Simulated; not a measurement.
# Single-point calculation of NbZn₂Sb₃ (part 1 of 2)

NbZn₂Sb₃ (P-3m1, 6 atoms in the cell), computed with DFT, r2SCAN+rVV10, plane waves, PAW, no spin polarisation.

The structure was built on a prototype by a generator; it need not be a known phase. The geometry comes from this level: r2scan-rvv10. Figures and captions count atoms from 1; the log counts them from 0 in places.

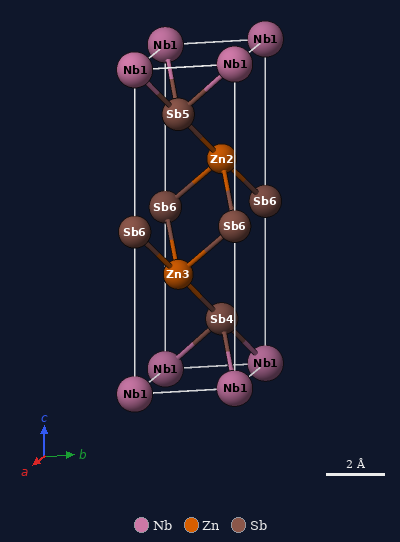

Figure 1. The structure as given in the input (ball-and-stick view of the cell of the calculation, seen slightly off an axis; atoms are numbered from 1 in the order of the input). Near neighbours in the crystal (not all of them lie inside the picture): Nb has 6 Sb at 2.85 Å; Zn has 6 Sb at 2.80 to 2.85 Å; Sb has 3 Nb at 2.85 Å and 3 Zn at 2.85 Å; Sb has 6 Zn at 2.80 Å.

**Input**
```yaml
crystal:
  lattice:
    - [3.5645777334, 0.0, 0.0]
    - [-1.7822888667, 3.0870148708, 0.0]
    - [0.0, 0.0, 11.6697337218]
  atoms:
    - { symbol: Nb, position: [0.0, 0.0, 0.0] }
    - { symbol: Zn, position: [0.3333333333, 0.6666666667, 0.6624793981] }
    - { symbol: Zn, position: [0.6666666667, 0.3333333333, 0.3375206019] }
    - { symbol: Sb, position: [0.3333333333, 0.6666666667, 0.1687894383] }
    - { symbol: Sb, position: [0.6666666667, 0.3333333333, 0.8312105617] }
    - { symbol: Sb, position: [0.0, 0.0, 0.5] }
kpoints:
  mp_grid: { grid: [12, 12, 4] }
  band_path:
    path:
      - [0.0, 0.0, 0.0]
      - [0.5, 0.0, 0.0]
      - [0.3333333333, 0.3333333333, 0.0]
      - [0.0, 0.0, 0.5]
      - [0.5, 0.0, 0.5]
      - [0.3333333333, 0.3333333333, 0.5]
    npoints: 1
hamiltonian:
  xc: r2scan
  dispersion: rvv10
scf:
  occupations: { method: fermi_dirac, width: 0.03 }
  n_extra_bands: 5
output:
  forces: true
  stress: true
  eigenvalues: true
  write_density: true
  write_potential: true
  elf: true
  volumetric_format: npy
```

Hardware: 2 threads of Intel Xeon @ 2.50GHz (Skylake/Cascade Lake), 189 GiB of memory available, shared host.

Launch command:
```bash
dft run input.yaml --threads 2 --pin off --max-ram 2211MiB --backend cpu --events-out ev --progress --plain --runs-dir out
```

**The program's output**
```
scf.n_extra_bands = 5 over 41 filled bands (N_el = 82.0): the run solves 46 bands
Engine: dft, x86_64-unknown-linux-gnu
Pseudopotentials: kind: paw
Pseudopotential: Nb, paw, valence charge 13, recommended cutoff 500 eV (meta_gga), Nb.paw
Pseudopotential: Zn, paw, valence charge 12, recommended cutoff 500 eV (meta_gga), Zn.paw
Pseudopotential: Sb, paw, valence charge 15, recommended cutoff 500 eV (meta_gga), Sb.paw
Functional definition: r2SCAN+rVV10
  parameter k0 = 0.174
  parameter k1 = 0.065
  parameter a1 = 4.9479
  exchange = r2scan_x(k0 = k0, k1 = k1, a1 = a1)
  correlation = r2scan_c + rvv10(11.95, 0.0093)
Crystal: 6 atoms, lattice volume = 128.413 Å³
Basis set: ecut = 500 eV, 3307 PW (Γ), exchange–correlation on 120×120×384 points (64 copies of the dense FFT grid, shifted against one another)
Bands: 46, of which v1, the nominal top of the filled ones, is band 41 counted from 1 (40 counted from 0)
Symmetry: 12 space group operations
Space group: P-3m1 (ITA 164), of the structure as read, at distance tolerance 5.0e-5 Å
k-points: 69 of 576
Non-local potential: Nb, projectors of the file, l = 0: 3, l = 1: 2, l = 2: 2, l = 3: 1
Non-local potential: Zn, projectors of the file, l = 0: 2, l = 1: 2, l = 2: 3, l = 3: 1
Non-local potential: Sb, projectors of the file, l = 0: 2, l = 1: 2, l = 2: 2, l = 3: 2
PAW form: soft (Blöchl's): semilocal exchange-correlation on the pseudo side does not see the compensation charge
rVV10 density: all electrons in the spheres
PAW frozen core: Nb, regenerated for the run's functional (the file was generated under x = pbe(κ = 0.804, μ = 0.2195149727645171), c = pbe(β = 0.06672455060314922))
PAW frozen core: Zn, regenerated for the run's functional (the file was generated under x = pbe(κ = 0.804, μ = 0.2195149727645171), c = pbe(β = 0.06672455060314922))
PAW frozen core: Sb, regenerated for the run's functional (the file was generated under x = pbe(κ = 0.804, μ = 0.2195149727645171), c = pbe(β = 0.06672455060314922))
PAW one-centre angular grid: Nb, 590 points (default); XC on 160 Gauss nodes
PAW one-centre angular grid: Zn, 590 points (default); XC on 261 of its mesh's 2673 points in the sphere
PAW one-centre angular grid: Sb, 590 points (default); XC on 160 Gauss nodes
Initial density: superposition of atomic densities (neutral atoms: chi_scale 0, normalization atom), corrected by the library's trained network
Initial wavefunctions: pseudopotential atomic-orbital guess
Functional: x = r2scan, c = r2scan + rvv10(b = 11.95, C = 0.0093); τ floored in thin density (d = 2e-4 eV/Å³)
SCF iter   1: F=—  HF=-30702.371317 eV  |F-HF|=—  |Δ(HF+E_count)|=         —  Δρ=1.30e-2  dr2=5.50e-1  dr2_τ=1.62e-2  ethr=1.77e-3  ⟨swp⟩=8.0  Hψ=13425  notcnv=0
preconditioner: auto → Kerker (q_TF=auto, 2.532 Å⁻¹)  [metal: Δε(μ)=0.016 eV  Ē_g=7.919 eV  σ=0.030 eV  W_gap=0.13  n_scr=38 (ndim 8)  ℏωp=21.7 eV  f_vac=0.000  D(μ)=3.14/eV (n_scr^D=12)]
SCF iter   2: F=—  HF=-30702.387179 eV  |F-HF|=—  |Δ(HF+E_count)|=   1.59e-2  Δρ=3.50e-3  dr2=3.32e-2  dr2_τ=4.22e-3  ethr=6.70e-4  ⟨swp⟩=2.0  Hψ=5435  notcnv=0  defer=15
SCF iter   3: F=—  HF=-30702.384964 eV  |F-HF|=—  |Δ(HF+E_count)|=   2.22e-3  Δρ=3.22e-3  dr2=2.38e-2  dr2_τ=1.23e-4  ethr=4.05e-5  ⟨swp⟩=2.0  Hψ=4814  notcnv=0  defer=15
SCF iter   4: F=—  HF=-30702.383713 eV  |F-HF|=—  |Δ(HF+E_count)|=   1.25e-3  Δρ=6.97e-4  dr2=2.11e-3  dr2_τ=1.09e-4  ethr=2.91e-5  ⟨swp⟩=2.1  Hψ=4751  notcnv=0  defer=15
SCF iter   5: F=—  HF=-30702.383837 eV  |F-HF|=—  |Δ(HF+E_count)|=   1.24e-4  Δρ=3.49e-4  dr2=3.21e-4  dr2_τ=2.08e-6  ethr=2.57e-6  ⟨swp⟩=2.4  Hψ=4649  notcnv=0  defer=15
SCF iter   6: F=—  HF=-30702.383933 eV  |F-HF|=—  |Δ(HF+E_count)|=   9.58e-5  Δρ=8.30e-5  dr2=2.63e-5  dr2_τ=3.02e-7  ethr=3.92e-7  ⟨swp⟩=2.0  Hψ=4665  notcnv=0  defer=15
SCF iter   7: F=—  HF=-30702.383941 eV  |F-HF|=—  |Δ(HF+E_count)|=   8.47e-6  Δρ=3.98e-5  dr2=3.10e-6  dr2_τ=2.98e-8  ethr=3.21e-8  ⟨swp⟩=2.0  Hψ=4418  notcnv=0  defer=15
SCF iter   8: F=—  HF=-30702.383943 eV  |F-HF|=—  |Δ(HF+E_count)|=   1.47e-6  Δρ=1.15e-5  dr2=3.34e-7  dr2_τ=6.11e-9  ethr=3.78e-9  ⟨swp⟩=2.0  Hψ=4686  notcnv=0  defer=15
SCF iter   9: F=-30702.383943 eV  HF=-30702.383943 eV  |F-HF|=1.11e-8  |Δ(HF+E_count)|=   1.94e-7  Δρ=3.93e-6  dr2=2.11e-8  dr2_τ=2.94e-10  ethr=1.22e-10  ⟨swp⟩=10.8  Hψ=23705  notcnv=0
SCF 1 converged in 9 iterations: F = -30702.383943 eV  dr2 = 2.11e-8
  greatest PAW one-centre occupation: 1.000 electrons in one spin orbital (limit 2), on the Nb atom at site 0 (counted from 0), in its partial waves of l = 0
NSCF: frozen V_eff on 6 k-points
SCF converged after 9 iterations
Free energy (F): -30702.383943 eV
Harris-Foulkes:  -30702.383943 eV  (|F-HF|=1.11e-8)
Internal energy: -30702.374044 eV  (E = F + TS)
E sigma→0 (E₀):  -30702.378993 eV
Entropy (-TS):   -0.009899 eV (-1.650 meV/atom)
Fermi energy:    12.288835 eV
--- Per-component energies (eV) ---
  E_band       = -456.904299
  E_kinetic    = 1274.418373
  E_local      = -8270.321799  (includes V_loc(G=0)·N_el)
  E_nonlocal   = 2442.822949
  E_hartree    = 3576.474156
  E_xc         = -790.294097
  E_vxc        = -651.031546  (∫ρ·V_xc dr)
  E_paw        = -20594.842907  (= ΣΔE_a)
  E_vpaw       = -2447.340518  (= ΣTr[D̂ρ^β])
  E_aug_tail   = 0.000024  (compensation charges beyond the density's cutoff)
  E_vtau       = 41.599041  (kinetic-family band-sum trace: ∫τ·v_τ [+ j·A + Jᵃ·Aᵃ] dr)
  E_ewald      = -8341.591185
  E_core_change = 0.960443  (= ΣΔE_core)
  E_smearing   = -0.009899  (= −TS)
  E_closure    = -0.000000  (closes the sum)
  Σ components = -30702.383943   (vs F -30702.383943, Δ=0.00e0)
--- Forces (eV/Å), atoms counted from 1 ---
  atom   1  Nb     0.00000000    -0.00000000     0.00000000
  atom   2  Zn    -0.00000000     0.00000000    -0.01493906
  atom   3  Zn     0.00000000    -0.00000000     0.01493906
  atom   4  Sb     0.00000000    -0.00000000     0.00135880
  atom   5  Sb     0.00000000     0.00000000    -0.00135880
  atom   6  Sb    -0.00000000     0.00000000     0.00000000
  max |Σ_I F_I| component: 3.70e-17 eV/Å
--- Stress (GPa, compression-positive) ---
        0.020698       0.000000      -0.000000
       -0.000000       0.020698       0.000000
       -0.000000       0.000000      -0.071851
  P = ⅓ Tr σ = -0.0102 GPa (-0.102 kbar)
--- Band table (eV; the first three rows and the last of 69) ---
  k-point 0: bands = ["-44.5836", "-19.9624", "-19.8930", "-19.8930", "-17.6523", "-17.6523", "-17.5804", "-17.5804", "-17.5728", "-17.3186", "-17.3186", "-17.3066", "-17.3066", "-17.2647", "-17.2647", "-17.2579", "-17.2555", "-17.2552", "-17.2552", "-0.4026", "0.5675", "0.7331", "4.4239", "4.4980", "4.5139", "4.5139", "4.5567", "4.5567", "4.6322", "4.6322", "4.6422", "4.6422", "5.7531", "6.3277", "10.3027", "10.9182", "11.3083", "11.3083", "12.9338", "12.9338", "15.0161", "15.0161", "15.1944", "15.3871", "15.3871", "16.9510"]
  k-point 1: bands = ["-44.5836", "-19.9624", "-19.8930", "-19.8930", "-17.6523", "-17.6523", "-17.5804", "-17.5804", "-17.5728", "-17.3186", "-17.3186", "-17.3066", "-17.3066", "-17.2647", "-17.2647", "-17.2579", "-17.2555", "-17.2552", "-17.2552", "-0.3587", "0.3048", "0.9912", "4.3881", "4.5020", "4.5137", "4.5137", "4.5569", "4.5569", "4.6322", "4.6322", "4.6422", "4.6422", "5.3063", "7.0791", "9.4296", "11.3082", "11.3082", "11.4733", "12.9338", "12.9338", "15.0365", "15.0365", "15.3507", "15.3507", "15.4230", "17.0073"]
  k-point 2: bands = ["-44.5836", "-19.9624", "-19.8930", "-19.8930", "-17.6523", "-17.6523", "-17.5804", "-17.5804", "-17.5728", "-17.3186", "-17.3186", "-17.3066", "-17.3066", "-17.2647", "-17.2647", "-17.2579", "-17.2555", "-17.2552", "-17.2552", "-0.2977", "0.1408", "1.1356", "4.3413", "4.5049", "4.5136", "4.5136", "4.5571", "4.5571", "4.6323", "4.6323", "4.6422", "4.6422", "5.0869", "8.1117", "8.3362", "11.3082", "11.3082", "11.7457", "12.9338", "12.9338", "15.0619", "15.0619", "15.3099", "15.3099", "15.7232", "17.0667"]
  k-point 68: bands = ["-44.5664", "-20.0218", "-20.0218", "-19.9540", "-17.6300", "-17.6300", "-17.5934", "-17.5934", "-17.5455", "-17.3000", "-17.2955", "-17.2955", "-17.2764", "-17.2697", "-17.2637", "-17.2637", "-17.2486", "-17.2253", "-17.2253", "2.7736", "3.1377", "3.1377", "4.3958", "4.4707", "4.4707", "4.5883", "4.5930", "4.6337", "4.6337", "4.8176", "4.8176", "5.2608", "7.1768", "7.1768", "7.8858", "8.1086", "8.1086", "9.3329", "9.6588", "9.6588", "10.3882", "12.0381", "12.0381", "13.6566", "13.6566", "14.4293"]
```

**File bands.tsv**
```
# k_distance	band_0	band_1	band_2	band_3	band_4	band_5	band_6	band_7	band_8	band_9	band_10	band_11	band_12	band_13	band_14	band_15	band_16	band_17	band_18	band_19	band_20	band_21	band_22	band_23	band_24	band_25	band_26	band_27	band_28	band_29	band_30	band_31	band_32	band_33	band_34	band_35	band_36	band_37	band_38	band_39	band_40	band_41	band_42	band_43	band_44	band_45
# fermi_ev = 12.288835
# lock_threshold_ev = 1e-6
# [0, 0, 0] at k_distance = 0.000000
# [0.5, 0, 0] at k_distance = 1.017680
# [0.3333333333, 0.3333333333, 0] at k_distance = 1.605237
# [0, 0, 0.5] at k_distance = 2.810795
# [0.5, 0, 0.5] at k_distance = 3.828475
# [0.3333333333, 0.3333333333, 0.5] at k_distance = 4.416033
# levels_relative_to = fermi_ev
# free_energy_ev = -30702.383943
# largest_residual_norms_ev = 1.854e-3 1.040e-3 1.471e-3 1.220e-3 1.157e-3 1.667e-3 1.109e-3 1.716e-3 1.199e-3 1.264e-3 1.144e-3 1.375e-3 1.206e-3 1.419e-3 1.148e-3 1.139e-3 1.314e-3 1.119e-3 1.587e-3 2.193e-3 1.745e-3 2.606e-3 1.233e-3 1.007e-3 2.175e-3 2.369e-3 9.056e-4 1.103e-3 9.548e-4 9.068e-4 1.096e-3 2.046e-3 1.774e-3 1.939e-3 1.535e-3 1.894e-3 2.219e-3 6.179e-4 7.348e-4 7.072e-4 7.492e-4 1.179e-3 1.737e-3 1.992e-3 1.986e-3 3.859e-3
0.000000	-56.872421	-32.251192	-32.181822	-32.181822	-29.941155	-29.941155	-29.869195	-29.869195	-29.861632	-29.607431	-29.607431	-29.595475	-29.595475	-29.553527	-29.553527	-29.546749	-29.544366	-29.544020	-29.544020	-12.691390	-11.721309	-11.555731	-7.864885	-7.790815	-7.774911	-7.774911	-7.732089	-7.732089	-7.656622	-7.656622	-7.646642	-7.646642	-6.535749	-5.961148	-1.986136	-1.370600	-0.980557	-0.980557	0.644997	0.644997	2.727241	2.727241	2.905603	3.098259	3.098259	4.662149
1.017680	-56.857106	-32.363182	-32.243669	-32.228951	-29.947872	-29.898021	-29.889458	-29.872079	-29.833979	-29.614369	-29.597143	-29.574865	-29.570829	-29.558044	-29.543798	-29.543538	-29.537999	-29.516436	-29.510245	-9.932375	-9.605836	-9.372010	-8.021123	-7.817817	-7.809230	-7.784389	-7.723847	-7.707477	-7.568011	-7.544214	-7.540775	-7.143354	-5.963738	-5.782841	-5.210112	-3.594726	-2.938407	-1.899750	-1.595535	-1.495542	-0.295809	-0.168553	1.086642	1.293104	2.311663	2.955100
1.605237	-56.855190	-32.310591	-32.310591	-32.242847	-29.918833	-29.918833	-29.882250	-29.882250	-29.834344	-29.588860	-29.584362	-29.584362	-29.565223	-29.558500	-29.552526	-29.552526	-29.537477	-29.514136	-29.514136	-9.515261	-9.151192	-9.151192	-7.889231	-7.814831	-7.814831	-7.707628	-7.690912	-7.655386	-7.655386	-7.473801	-7.473801	-7.039092	-5.134571	-5.134571	-4.149581	-4.149581	-4.084502	-3.645015	-2.577862	-2.577862	-1.272322	-0.560639	-0.560639	1.779271	2.411736	2.411736
```

Timing: the r2SCAN+rVV10 single point behind this (6 atoms in its input) needed 75 s of wall time on 2 threads of Intel Xeon at 2.5 GHz (Skylake/Cascade Lake). The machine was shared, and the program was a development build.
